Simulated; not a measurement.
```sh
dft run in.yaml --threads 2 --pin off --events-out ev --progress --plain --max-ram 4352MiB
```

```yaml
crystal:
  periodic: [false, false, false]
  atoms:
    - {symbol: C, position_ang: [-0.134560, 1.338827, 0.069983]}
    - {symbol: Al, position_ang: [-0.501623, -0.365898, -0.349897]}
    - {symbol: F, position_ang: [-1.424123, -4.663643, -1.414783]}
    - {symbol: Cl, position_ang: [-0.922485, -2.323376, -0.834972]}
    - {symbol: H, position_ang: [0.852449, 1.659731, 0.390625]}
    - {symbol: H, position_ang: [-0.884211, 2.123673, 0.024706]}
basis:
  gaussian: {orbitals: "def2-TZVPPD.json"}
total_charge: -1
hamiltonian: {xc: {name: B3LYP}, dispersion: d4}
```

Work out the structure from the coordinates.

It has 6 atoms: 1 carbon, 2 hydrogen, 1 aluminium, 1 chlorine and 1 fluorine (CH₂AlClF⁻). Judged by distances it falls into 2 fragments: CH2AlCl, F. All atoms lie on one plane. Coordination: 1 C trigonal planar; 1 Al linear.

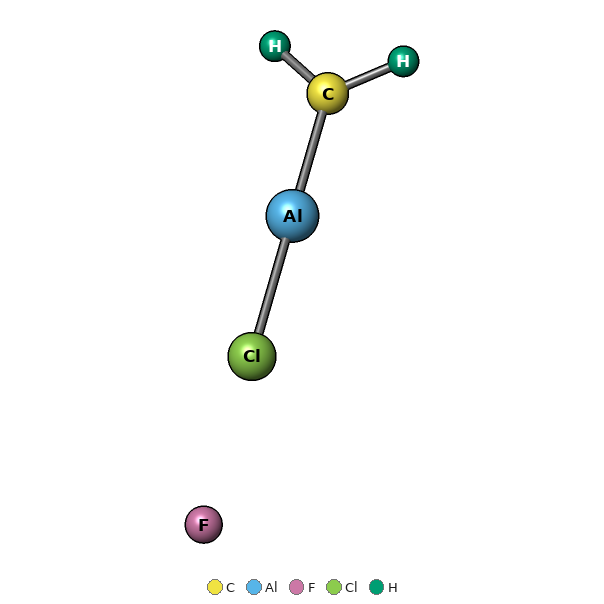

A run of the B3LYP-D4/def2-TZVPPD calculation behind this (6 atoms in its input) took 4.4 s of wall time on 2 threads of Arm Neoverse V2. The host was shared, and the program was a development build.
